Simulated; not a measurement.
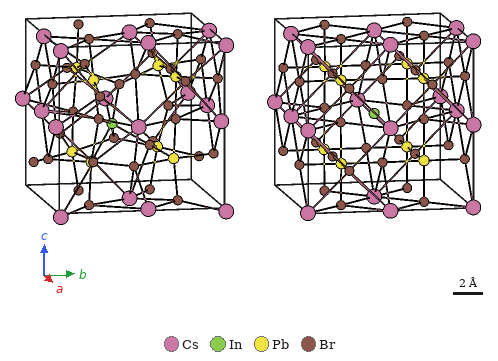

Two geometries of a defect cell of composition Cs₇InPb₈Br₂₄ (cell charge +1), drawn at one scale. One is the start of a relaxation, the other its converged end. A ball-and-stick model of the cell of the calculation (origin shifted), seen slightly off an axis.

These are results of an electronic-structure code, DFT, PBEsol, PAW, plane waves, not measurements. Settings: plane-wave cutoff 420 eV; k-point mesh 1 × 1 × 1; mesh shifted by (0.25, 0.25, 0.25); collinear spin; atoms relaxed in a fixed cell; force threshold 0.03 eV/Å; at most 80 steps.

### Which of the two is the end point?

The left one is the relaxed one. The atoms of the start lie slightly off their symmetric places, so part of the fall in energy undoes that. The In atom moves most: 1.43 Å along [−1 −1 −1]. By element the largest moves are In 1.43 Å, Br 1.39 Å, Cs 0.52 Å, Pb 0.37 Å. The cell stays as it was. Among the contacts that change: Br–Cs 4.171 → 5.627 Å, Br–Cs 4.202 → 5.618 Å, Br–In 4.157 → 2.930 Å, Br–In 4.169 → 2.948 Å. New bonds form, among them: Br–In (4.14 → 3.02 Å), Br–In (4.15 → 2.94 Å), Br–In (4.15 → 3.02 Å), Br–In (4.16 → 2.93 Å). Bonds break, among them: Br–Cs (4.17 → 5.63 Å), Br–Cs (4.18 → 5.63 Å), Br–Cs (4.20 → 5.62 Å). Among the angles between lasting bonds that change: Pb–Br–Pb 179.8° → 132.8°, Pb–Br–Pb 178.8° → 132.9°, Pb–Br–Pb 178.6° → 135.1°. After 30 geometry steps the energy has fallen by 1.113 eV per cell of the calculation. The largest force component goes from 0.26 to 0.018 eV/Å. The forces were under the threshold at step 15, but the run went on from there. The program noted that the starting moments weren't kept. Cost: 23 s on 1 × NVIDIA GB200 with 8 threads of Arm Neoverse-V2, peak memory 2.1 GiB.

Limits of the set-up: the cell is charged, on a uniform background, and energies carry no finite-size correction.
